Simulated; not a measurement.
# TmZn: from a guess to a relaxed structure

The task: take a trial cell of TmZn to zero force and stress.

Program: an electronic-structure code. Level of theory: DFT PBE, scalar-relativistic, plane waves, PAW; 4f electrons in the core of a trivalent norm-conserving potential. These are calculated values, not measurements.

### 1 The starting structure

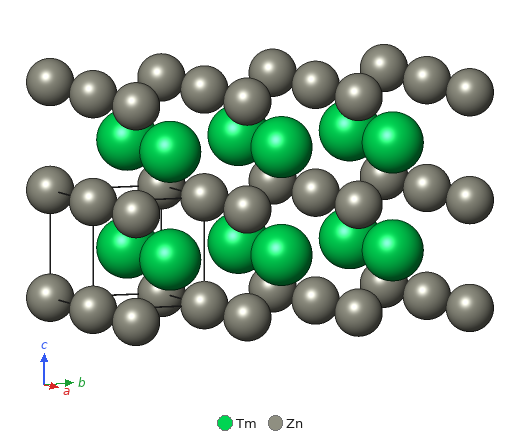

The starting structure, seen slightly off an axis (thulium green, zinc grey). 2×3×2 cells are drawn. Atoms on the faces are drawn again on the opposite ones.

Structure file:

```cif
data_structure
_symmetry_space_group_name_H-M 'P4/mmm'
_symmetry_Int_Tables_number 123
_cell_length_a 3.5340
_cell_length_b 3.5340
_cell_length_c 3.2143
_cell_angle_alpha 90.000
_cell_angle_beta 90.000
_cell_angle_gamma 90.000
_cell_volume 40.14
loop_
_atom_site_label
_atom_site_type_symbol
_atom_site_symmetry_multiplicity
_atom_site_Wyckoff_symbol
_atom_site_fract_x
_atom_site_fract_y
_atom_site_fract_z
_atom_site_occupancy
Tm1 Tm 1 d 0.50000 0.50000 0.50000 1
Zn1 Zn 1 a 0.00000 0.00000 0.00000 1
```

The cell is invented: species swapped into a database cell of TiCu (P4/mmm, No. 123), with Tm on the Ti sites and Zn on the Cu sites. The dimensions are guesses.

### 2 Probe: one point on a coarse mesh

input.yaml

```yaml
crystal:
  lattice:
    - [3.53396207, 0.0, 0.0]
    - [0.0, 3.53396207, 0.0]
    - [0.0, 0.0, 3.21432966]
  atoms:
    - { symbol: Tm, position: [0.5, 0.5, 0.5] }
    - { symbol: Zn, position: [0.0, 0.0, 0.0] }
basis:
  ecutwfc: 690
kpoints:
  mp_grid: { grid: [6, 6, 6] }
hamiltonian:
  xc: pbe
  pseudopotentials:
    kind: paw
    paw: { Tm: "pseudopotentials/pbe/nc/lanthanide_3plus/Tm.nc.paw" }
scf:
  occupations: { method: gaussian, width: 0.1 }
  lower_state_search: "off"
output:
  forces: true
  stress: true
  eigenvalues: true
```

Run with:

```
$ dft run input.yaml --threads 1 --pin off --max-ram 2560MiB --backend cpu --events-out ev --progress --plain --runs-dir out
```

The program printed, shortened:

```text
Warning: RAYON_NUM_THREADS=1 ignored (pool sized by the plan → 1); use --threads N
Tm: read from a norm-conserving record beside PAW files; such a site has no one-centre terms, and under a hybrid no exact exchange with its core (scaled_semilocal), whatever hamiltonian.pseudopotentials.frozen_core_exchange says
[...]
Pseudopotentials: kind: paw
Pseudopotential: Tm, nc, valence charge 11, recommended cutoff 680.284656 eV (normal), <dir>
Pseudopotential: Zn, paw, valence charge 12, recommended cutoff 420 eV (normal), Zn.paw
Functional definition: PBE
[...]
Crystal: 2 atoms, lattice volume = 40.143 Å³
Basis set: ecut = 690 eV, 1669 PW (Γ), exchange–correlation on 64×64×60 points (8 copies of the dense FFT grid, shifted against one another)
[...]
SCF converged after 9 iterations
Free energy (F): -4567.557830 eV
[...]
E sigma→0 (E₀):  -4567.552631 eV
Entropy (-TS):   -0.010399 eV (-5.200 meV/atom)
Fermi energy:    11.983648 eV
[...]
--- Forces (eV/Å), atoms counted from 1 ---
  atom   1  Tm     0.00000000     0.00000000     0.00000000
  atom   2  Zn    -0.00000000     0.00000000     0.00000000
[...]
--- Stress (GPa, compression-positive) ---
        3.826568       0.000000       0.000000
        0.000000       3.826568       0.000000
        0.000000       0.000000       8.867664
  P = ⅓ Tr σ = 5.5069 GPa (55.069 kbar)
--- Band table (eV; the first three rows and the last of 40) ---
  k-point 0: bands = ["-40.5090", "-13.2336", "-13.2336", "-13.1127", "3.9812", "4.6241", "4.6404", "4.8646", "4.9424", "4.9424", "11.8177", "11.9479", "16.4553", "16.4553", "16.7436", "17.5075"]
[...]
```

Wall time 8 s (1 thread of Intel Xeon at 2.50GHz (Skylake/Cascade Lake), shared host); peak memory 0.35 GiB.

Read-out: pressure 5.5 GPa, largest force 0.00 eV/Å, gap on this mesh none (metal). A guess like this is first relaxed loosely on the coarse mesh.

[end of part 1 of 3]
